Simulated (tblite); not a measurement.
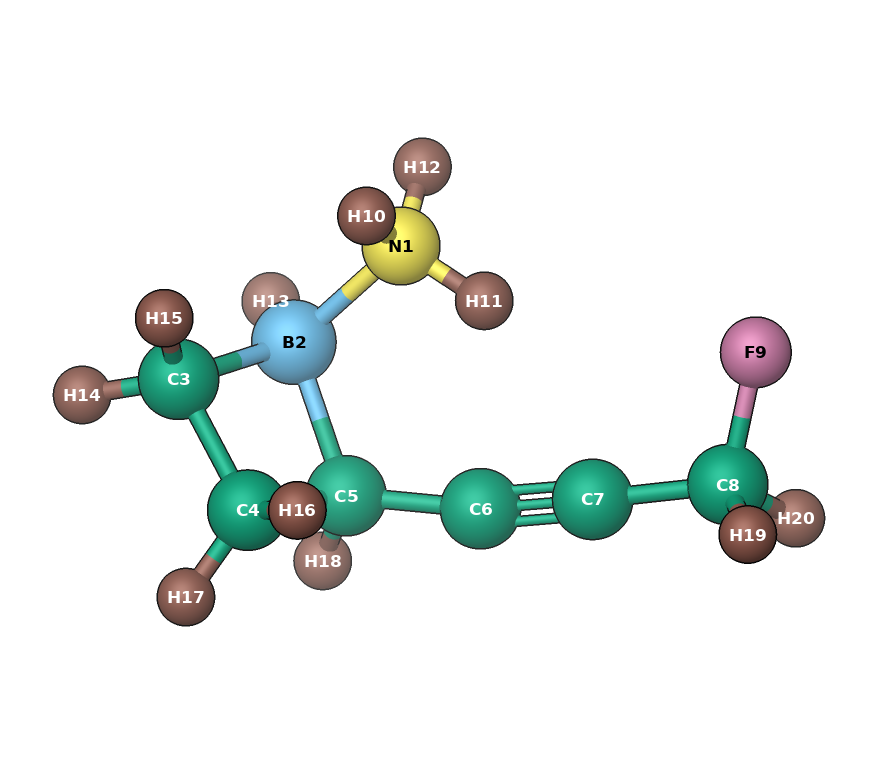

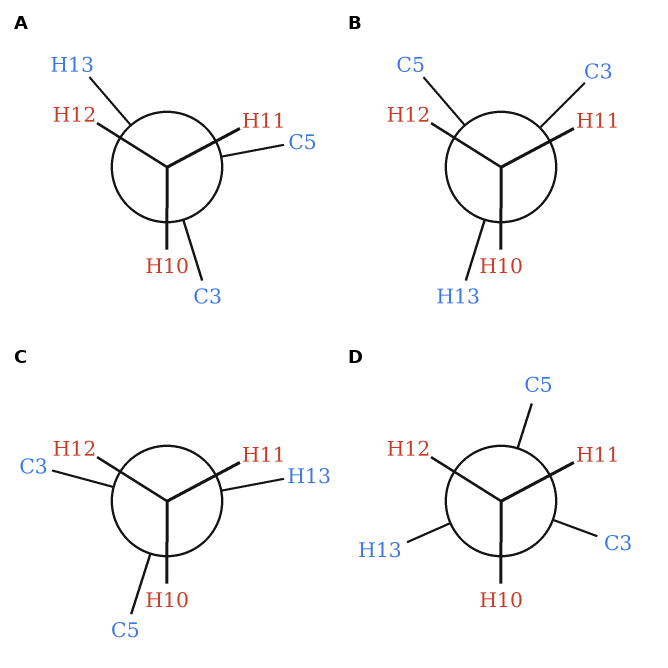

Distant atoms are faded towards the background colour. Bonds that would overlap in a projection are set slightly apart. The computed structure is the end point of a GFN2-xTB optimisation. A GFN2-xTB frequency run at this geometry shows a minimum.

Which Newman projection shows the view along N1–B2, with N1 in front?

Answer. A. The torsion angle H10–N1–B2–C3 is −10°, synperiplanar (eclipsed).

Run time: the GFN2-xTB harmonic vibrations run behind this (20 atoms in its input) took 0.78 s of wall time on one thread of Arm Neoverse V1, with a peak memory of 0.18 GiB. The host was shared with other jobs, which can slow a run.
